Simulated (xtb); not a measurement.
# CH3ClZn (SMILES [CH3][Zn][Cl]) at GFN2-xTB

Aim: the vertical ionisation energy of CH3ClZn at GFN2-xTB, from 2 runs. 

The calculation is run with xtb 6.7.1.

11 further runs of the same task are left out: 11 set aside as unsound or not needed.

### 1 The system as given

CH3ClZn: 6 atoms, total charge 0, spin state singlet. SMILES: `[CH3][Zn][Cl]`. The coordinates come from a PBE0-D4/def2-TZVP relaxation.

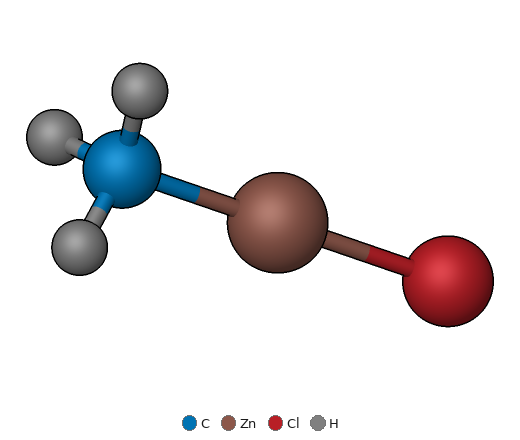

The structure, seen from a chosen angle (carbon blue, zinc brown, chlorine red, hydrogen grey).

### 2 Energy and gradient at GFN2-xTB

in.coord reads:

```
$coord angs
    -0.4751000     0.4773000    -0.4251000  C
     0.6801000    -0.6921000     0.5758000  Zn
     1.9459000    -1.9731000     1.6711000  Cl
    -1.3637000    -0.0612000    -0.7587000  H
     0.0457000     0.8655000    -1.3021000  H
    -0.7906000     1.3196000     0.1928000  H
$end
```

Launch:

```
$ xtb --grad --json --gfn2 --chrg 0 -- in.coord > xtb.out 2> xtb.err
```

What it wrote:

```text
* xtb version 6.7.1
[...]
          :  # basis functions                  21          :
[...]
          :  # electrons                        16          :
[...]
          :  Hamiltonian                  GFN2-xTB          :
[...]
          :  net charge                          0          :
          :  unpaired electrons                  0          :
[...]
   *** convergence criteria satisfied after 13 iterations ***
[...]
         ::                     SUMMARY                     ::
         :::::::::::::::::::::::::::::::::::::::::::::::::::::
         :: total energy              -8.778248781264 Eh    ::
         :: gradient norm              0.025358619268 Eh/a0 ::
         :: HOMO-LUMO gap              5.259507718509 eV    ::
         ::.................................................::
         :: SCC energy                -8.836652841027 Eh    ::
         :: -> isotropic ES            0.054101975683 Eh    ::
         :: -> anisotropic ES          0.001100067350 Eh    ::
         :: -> anisotropic XC          0.003197788319 Eh    ::
         :: -> dispersion             -0.002268590738 Eh    ::
         :: repulsion energy           0.058404059763 Eh    ::
         :: add. restraining           0.000000000000 Eh    ::
         :: total charge              -0.000000000000 e     ::
         :::::::::::::::::::::::::::::::::::::::::::::::::::::
[...]
         8        2.0000           -0.4103747             -11.1669 (HOMO)
         9                         -0.2170913              -5.9074 (LUMO)
[...]
     #   Z          covCN         q      C6AA      α(0)
     1   6 C        3.618    -0.187    24.726     7.172
     2  30 Zn       1.616     0.295   121.628    21.543
     3  17 Cl       0.771    -0.326   109.443    16.003
     4   1 H        0.925     0.073     2.056     2.242
     5   1 H        0.924     0.073     2.057     2.243
     6   1 H        0.925     0.073     2.056     2.242
[...]
     #   Z sym  total        # sym  WBO       # sym  WBO       # sym  WBO
 ---------------------------------------------------------------------------
     1   6 C    3.990 --     6 H    0.966     4 H    0.966     5 H    0.966
                             2 Zn   0.839     3 Cl   0.255
     2  30 Zn   1.802 --     3 Cl   0.882     1 C    0.839
     3  17 Cl   1.141 --     2 Zn   0.882     1 C    0.255
     4   1 H    0.995 --     1 C    0.966
     5   1 H    0.995 --     1 C    0.966
     6   1 H    0.995 --     1 C    0.966
 ---------------------------------------------------------------------------
[...]
molecular dipole:
                 x           y           z       tot (Debye)
 q only:       -0.940       0.951      -0.813
   full:       -0.906       0.917      -0.785       3.837
molecular quadrupole (traceless):
[...]
          | TOTAL ENERGY               -8.778248781264 Eh   |
          | GRADIENT NORM               0.025358619268 Eh/α |
          | HOMO-LUMO GAP               5.259507718509 eV   |
           -------------------------------------------------
[...]
```

Standard error:

```text
normal termination of xtb
```

Run time: 0.083 s. Hardware: 1 thread of AMD EPYC, shared host.

### 3 The doublet cation at the same level

mol.coord reads:

```
$coord
     -0.897808881810      0.901966279284     -0.803322575578  c
      1.285202737358     -1.307879450853      1.088104302560  zn
      3.677218065909     -3.728618616499      3.157921326862  cl
     -2.577019516152     -0.115651238827     -1.433735210754  h
      0.086360483895      1.635557960864     -2.460612386875  h
     -1.494017474129      2.493682594056      0.364339196828  h
$end
```

Launch:

```
$ xtb mol.coord --grad --gfn2 -c 1 --uhf 1 --json > xtb.out 2> xtb.err
```

What it wrote (excerpt; [...] marks lines left out):

```text
* xtb version 6.7.1
[...]
          :  # basis functions                  21          :
[...]
          :  # electrons                        15          :
[...]
          :  Hamiltonian                  GFN2-xTB          :
[...]
          :  net charge                          1          :
          :  unpaired electrons                  1          :
[...]
   *** convergence criteria satisfied after 14 iterations ***
[...]
         ::                     SUMMARY                     ::
         :::::::::::::::::::::::::::::::::::::::::::::::::::::
         :: total energy              -8.249053691654 Eh    ::
         :: gradient norm              0.041707281272 Eh/a0 ::
         :: HOMO-LUMO gap              5.457929894148 eV    ::
         ::.................................................::
         :: SCC energy                -8.307457751416 Eh    ::
         :: -> isotropic ES            0.156790209690 Eh    ::
         :: -> anisotropic ES         -0.012585373495 Eh    ::
         :: -> anisotropic XC          0.004516419332 Eh    ::
         :: -> dispersion             -0.001894033736 Eh    ::
         :: repulsion energy           0.058404059762 Eh    ::
         :: add. restraining           0.000000000000 Eh    ::
         :: total charge               1.000000000000 e     ::
         :::::::::::::::::::::::::::::::::::::::::::::::::::::
[...]
         8        1.0144           -0.6518598             -17.7380 (HOMO)
         9                         -0.4512846             -12.2801 (LUMO)
[...]
molecular dipole:
                 x           y           z       tot (Debye)
 q only:        0.537      -0.550       0.439
   full:        0.839      -0.856       0.701       3.530
molecular quadrupole (traceless):
[...]
          | TOTAL ENERGY               -8.249053691654 Eh   |
          | GRADIENT NORM               0.041707281272 Eh/α |
          | HOMO-LUMO GAP               5.457929894148 eV   |
           -------------------------------------------------
[...]
```

Standard error:

```text
normal termination of xtb
```

It took 0.088 s on 1 thread of AMD EPYC, shared host.

### 4 What came out

At GFN2-xTB:

```
                                          quantity         value
                     singlet CH3ClZn: total energy   -8.77825 Eh
                    singlet CH3ClZn: dipole moment        3.84 D
                      singlet CH3ClZn: HOMO energy     -11.17 eV
                      singlet CH3ClZn: LUMO energy      -5.91 eV
                    singlet CH3ClZn: HOMO–LUMO gap       5.26 eV
                singlet CH3ClZn: dispersion energy  -5.96 kJ/mol
         singlet CH3ClZn: largest force on an atom    0.860 eV/Å
   singlet CH3ClZn: mean polarisability (D4 model)    51.4 bohr³
                      doublet cation: total energy   -8.24905 Eh
       doublet cation: HOMO energy (partly filled)     -17.74 eV
                       doublet cation: LUMO energy     -12.28 eV
                 doublet cation: dispersion energy  -4.97 kJ/mol
          doublet cation: largest force on an atom    1.823 eV/Å
    doublet cation: mean polarisability (D4 model)    48.2 bohr³
vertical ionisation energy (to the doublet cation)     14.400 eV
```

Removing an electron at fixed nuclei costs 14.40 eV (332 kcal/mol). The largest force (singlet CH3ClZn) is 0.86 eV/Å: the shape isn't a stationary point for this species at this level. xTB total energies overstate such differences by several eV unless an empirical shift is taken off; none is applied here.
